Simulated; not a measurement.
H6N2

```xyz
8

N    -0.2744    0.2119   -1.7320
H     0.4081    0.8968   -2.0679
H    -0.0367    0.0603   -0.7425
H    -0.0159   -0.6580   -2.2061
N     0.0635   -0.1303    1.4040
H    -0.4353   -0.9793    1.6769
H     0.8557   -0.0466    2.0437
H    -0.5649    0.6451    1.6238
```

At this geometry the atoms fall into two loosely joined parts.

All numbers below come from UKS B3LYP-D4/def2-SVP.

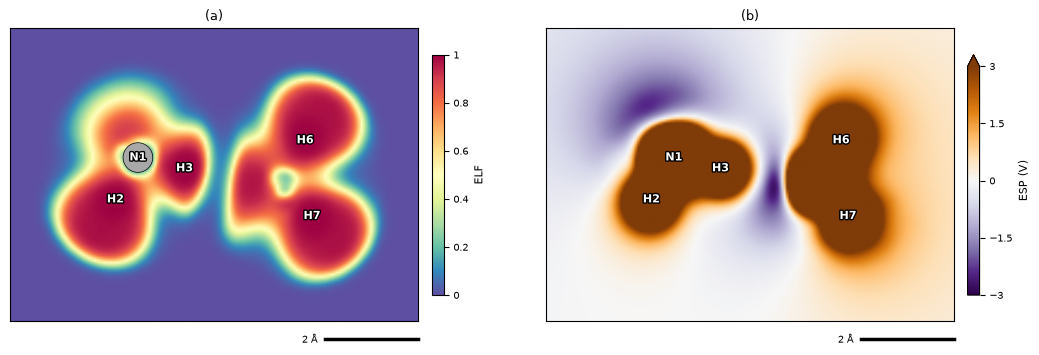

Figure 1. (a) ELF; (b) electrostatic potential on the plane of atoms H2, N1 and H3. Grey discs cover the atomic cores in the ELF map.

Question: Describe what can be read from this map.

Answer: The section cuts through N and H sites. N–H (1.02 Å): the ELF climbs to about 1 towards the hydrogen, as it does in any bond to H; an ordinary covalent bond to hydrogen. In this plane, outside the dense part of the molecule, the potential is most negative (−2.4 V) near N1.

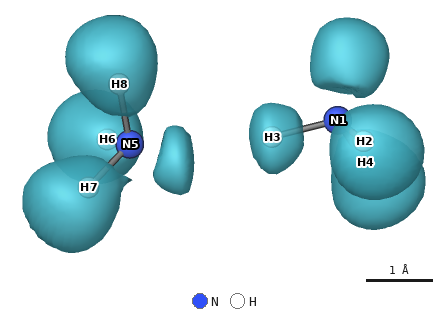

Figure 2. Isosurface of the ELF at 0.9 (cyan), seen from one side. Core shells and regions of very low density are left out.

Question: Describe the localisation domains.

Answer: The surface consists of six regions around hydrogen nuclei and two lobes on N, pointing away from the bonds (lone pairs).

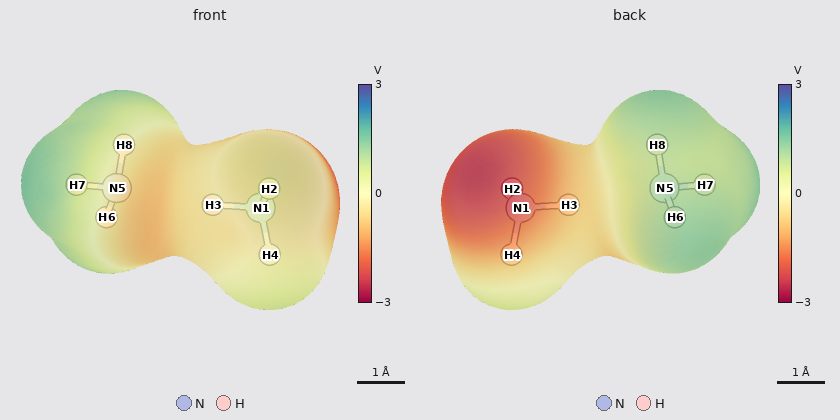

Figure 3. The electrostatic potential painted on the density surface at 0.002 e/bohr³, seen from the front and from behind; red is negative and blue positive.

Question: Which sites attract a positive test charge, and which a negative one?

Answer: A positive charge is drawn to the negative regions and a negative charge to the positive ones. The most negative region (about −2.6 V) lies over N1, the most positive (about +1.5 V) over H7. N1 is a likely acceptor of a hydrogen bond.

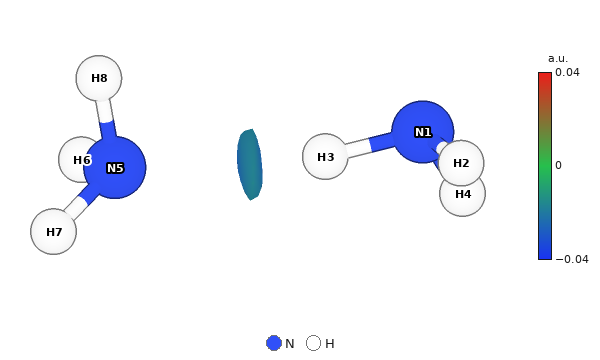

Figure 4. Non-covalent interaction (NCI) plot: the surface where the reduced density gradient is 0.5, for densities under 0.05 a.u., coloured by sign(λ₂)ρ; seen from one side.

Question: What holds or crowds the atoms apart from the covalent bonds?

Answer: H3···N5 (2.2 Å): a hydrogen bond (blue, attractive).

The B3LYP-D4/def2-SVP relaxation behind this (8 atoms in its input) took 89 s of wall time on one thread (processor not recorded). The command was `dft run input.yaml --threads 1 --pin off --max-ram 2048MiB --backend cpu --events-out ev --progress --plain --runs-dir out`. The program was a development build.
